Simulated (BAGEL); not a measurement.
# RI-MP2/cc-pVDZ (density fitting with qzvpp-jkfit) run of ScNH3OF (SMILES [NH2][Sc]([OH])[F])

Aim: the energy change on altering one bond length of ScNH3OF at RI-MP2/cc-pVDZ (density fitting with qzvpp-jkfit), from 2 runs. 

Program for the calculation: BAGEL 1.2.2.

1 further run of the same task is left out (it didn't finish). Runs told in other sessions of the task aren't counted.

## Step 1: Starting point

ScNH3OF has 7 atoms, charge 0, and is taken as a singlet. As SMILES, `[NH2][Sc]([OH])[F]`. Geometry: a GFN2-xTB relaxation, a rough one for these elements and not checked as a minimum. This is one conformer, not always the lowest.

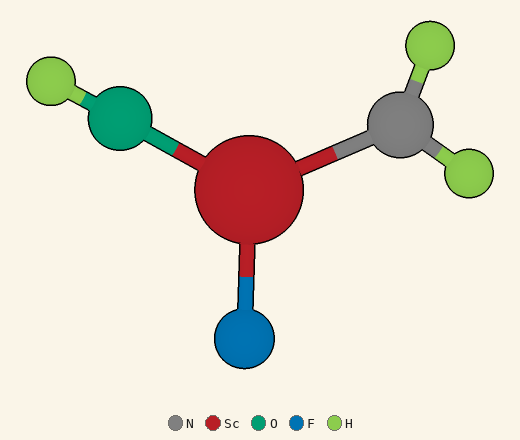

The structure, seen from a chosen angle (nitrogen grey, scandium red, oxygen teal, fluorine blue, hydrogen green).

## Step 2: A single-point energy at RI-MP2/cc-pVDZ (density fitting with qzvpp-jkfit)

job.json reads:

```json
{ "bagel" : [

{
  "title" : "molecule",
  "basis" : "cc-pvdz.json",
  "df_basis" : "qzvpp-jkfit",
  "angstrom" : "true",
  "geometry" : [
    { "atom" : "N", "xyz" : [      -0.833780,       1.224490,      -0.171300 ] },
    { "atom" : "Sc", "xyz" : [       0.059420,      -0.554960,      -0.167760 ] },
    { "atom" : "O", "xyz" : [       1.507520,      -1.064300,       0.762670 ] },
    { "atom" : "F", "xyz" : [      -0.708050,      -1.776030,      -1.237700 ] },
    { "atom" : "H", "xyz" : [      -1.657330,       1.413480,      -0.748490 ] },
    { "atom" : "H", "xyz" : [      -0.649910,       2.102190,       0.312810 ] },
    { "atom" : "H", "xyz" : [       2.282130,      -1.344860,       1.249780 ] }
  ]
},

{
  "title" : "hf"
},

{
  "title" : "mp2",
  "ncore" : 8
}

]}
```

The basis set cc-pVDZ is read from a file made from the Basis Set Exchange's data (not shown).

Launch:

```bash
$ BAGEL_NUM_THREADS=1 BAGEL job.json > job.out
```

What it wrote:

```text
* using 1 threads per process

  ===============================================================
  ===============================================================

  *** Geometry ***

  { "atom" : "N", "xyz" : [     -1.575616,      2.313951,     -0.323710 ] },
  { "atom" : "Sc", "xyz" : [      0.112288,     -1.048722,     -0.317020 ] },
  { "atom" : "O", "xyz" : [      2.848800,     -2.011236,      1.441237 ] },
  { "atom" : "F", "xyz" : [     -1.338021,     -3.356210,     -2.338914 ] },
  { "atom" : "H", "xyz" : [     -3.131900,      2.671090,     -1.414441 ] },
  { "atom" : "H", "xyz" : [     -1.228152,      3.972563,      0.591125 ] },
  { "atom" : "H", "xyz" : [      4.312601,     -2.541417,      2.361742 ] },

  Number of auxiliary basis functions:      549

  Since a DF basis is specified, we compute 2- and 3-index integrals:
    o Being stored without compression. Storage requirement is 0.044 GB

  Number of basis functions:      100
  Number of electrons      :       48

    * METHOD: MOLECULE                             0.37

  *** RHF ***

  === Nuclear Repulsion ===
   206.9858930753

      * DIIS with orbital gradients will be used.

  === RHF iteration (cc-pvdz.json) ===
      0       -989.96208835          0.02275849           0.09
      1       -990.21736591          0.01869564           0.10
      2       -990.48446049          0.00134093           0.09
      3       -990.48588084          0.00048735           0.09
      4       -990.48611910          0.00016964           0.08
      5       -990.48614703          0.00003864           0.09
      6       -990.48614987          0.00001472           0.09
      7       -990.48615028          0.00000423           0.09
      8       -990.48615031          0.00000251           0.08
      9       -990.48615032          0.00000060           0.09
     10       -990.48615032          0.00000026           0.09
     11       -990.48615032          0.00000008           0.09
     12       -990.48615032          0.00000003           0.09
     13       -990.48615032          0.00000001           0.09
    * SCF iteration converged.

    * Permanent dipole moment:
           (   -0.548565,    -0.516594,    -0.614168) a.u.

    * METHOD: HF                                   1.49

  *** RHF ***

  === Nuclear Repulsion ===
   206.9858930753

      * DIIS with orbital gradients will be used.

  === RHF iteration (cc-pvdz.json) ===
      0       -990.48615032          0.00000000           0.08
    * SCF iteration converged.

    * Permanent dipole moment:
           (   -0.548565,    -0.516594,    -0.614168) a.u.

  === DF-MP2 calculation ===

    * freezing 8 orbitals
    * 3-index integral transformation done
    * assembly done

      MP2 correlation energy:   -0.8030164071      0.09

      MP2 total energy:       -991.2891667262

    * METHOD: MP2                                  0.28

  ===============================================================
```

Run time: 2.3 s. Hardware: 1 thread of Arm Neoverse V2, shared host; peak memory 0.16 GiB.

## Step 3: The distorted shape at the same level

input.json reads:

```json
{ "bagel": [

{
  "title": "molecule",
  "basis": "cc-pvdz.json",
  "df_basis": "qzvpp-jkfit",
  "angstrom": "true",
  "geometry": [
    { "atom": "N", "xyz": [      -0.710224,       1.196136,      -0.084705 ] },
    { "atom": "Sc", "xyz": [       0.182976,      -0.583314,      -0.081165 ] },
    { "atom": "O", "xyz": [       1.631076,      -1.092654,       0.849265 ] },
    { "atom": "F", "xyz": [      -0.584494,      -1.804384,      -1.151105 ] },
    { "atom": "H", "xyz": [      -1.657330,       1.413480,      -0.748490 ] },
    { "atom": "H", "xyz": [      -0.526354,       2.073836,       0.399405 ] },
    { "atom": "H", "xyz": [       2.405686,      -1.373214,       1.336375 ] }
  ]
},

{
  "title": "hf"
},

{
  "title": "mp2",
  "ncore": 8
}

]}
```

The basis set cc-pVDZ is read from a file made from the Basis Set Exchange's data (not shown).

Launch:

```bash
$ BAGEL_NUM_THREADS=1 BAGEL input.json > input.out
```

What it wrote:

```text
* using 1 threads per process

  ===============================================================
  ===============================================================

  *** Geometry ***

  { "atom" : "N", "xyz" : [     -1.342129,      2.260369,     -0.160069 ] },
  { "atom" : "Sc", "xyz" : [      0.345775,     -1.102304,     -0.153380 ] },
  { "atom" : "O", "xyz" : [      3.082287,     -2.064817,      1.604878 ] },
  { "atom" : "F", "xyz" : [     -1.104534,     -3.409792,     -2.175273 ] },
  { "atom" : "H", "xyz" : [     -3.131900,      2.671090,     -1.414441 ] },
  { "atom" : "H", "xyz" : [     -0.994665,      3.918982,      0.754766 ] },
  { "atom" : "H", "xyz" : [      4.546088,     -2.594998,      2.525383 ] },

  Number of auxiliary basis functions:      549

  Since a DF basis is specified, we compute 2- and 3-index integrals:
    o Being stored without compression. Storage requirement is 0.044 GB

  Number of basis functions:      100
  Number of electrons      :       48

    * METHOD: MOLECULE                             0.36

  *** RHF ***

  === Nuclear Repulsion ===
   206.2560112650

      * DIIS with orbital gradients will be used.

  === RHF iteration (cc-pvdz.json) ===
      0       -989.94722607          0.02252222           0.11
      1       -990.19496425          0.01873600           0.11
      2       -990.46686104          0.00127474           0.11
      3       -990.46830791          0.00043112           0.11
      4       -990.46849803          0.00015535           0.11
      5       -990.46852198          0.00004159           0.11
      6       -990.46852465          0.00001276           0.11
      7       -990.46852496          0.00000343           0.11
      8       -990.46852498          0.00000199           0.11
      9       -990.46852498          0.00000049           0.11
     10       -990.46852498          0.00000019           0.09
     11       -990.46852498          0.00000007           0.09
     12       -990.46852498          0.00000003           0.09
     13       -990.46852498          0.00000001           0.09
    * SCF iteration converged.

    * Permanent dipole moment:
           (   -0.549443,    -0.519231,    -0.615837) a.u.

    * METHOD: HF                                   1.78

  *** RHF ***

  === Nuclear Repulsion ===
   206.2560112650

      * DIIS with orbital gradients will be used.

  === RHF iteration (cc-pvdz.json) ===
      0       -990.46852498          0.00000000           0.09
    * SCF iteration converged.

    * Permanent dipole moment:
           (   -0.549443,    -0.519231,    -0.615837) a.u.

  === DF-MP2 calculation ===

    * freezing 8 orbitals
    * 3-index integral transformation done
    * assembly done

      MP2 correlation energy:   -0.8069212026      0.07

      MP2 total energy:       -991.2754461835

    * METHOD: MP2                                  0.27

  ===============================================================
```

Run time: 2.6 s. Hardware: 1 thread of Arm Neoverse V2, shared host; peak memory 0.16 GiB.

## Step 4: Results

Level: RI-MP2/cc-pVDZ (density fitting with qzvpp-jkfit), 8 core orbitals frozen.

| quantity | value |
| --- | --- |
| first shape: total energy | -991.28917 Eh |
| first shape: correlation energy (8 core orbitals frozen) | -803.0 mEh |
| distorted shape: total energy | -991.27545 Eh |
| distorted shape: correlation energy (8 core orbitals frozen) | -806.9 mEh |
| energy change with the N1–H5 bond stretched from 1.023 to 1.177 Å | 0.373 eV |

With the N1–H5 bond stretched from 1.023 to 1.177 Å the energy rises by 0.37 eV (36.0 kJ/mol). The first shape isn't relaxed at this level, so the change isn't measured from a minimum.
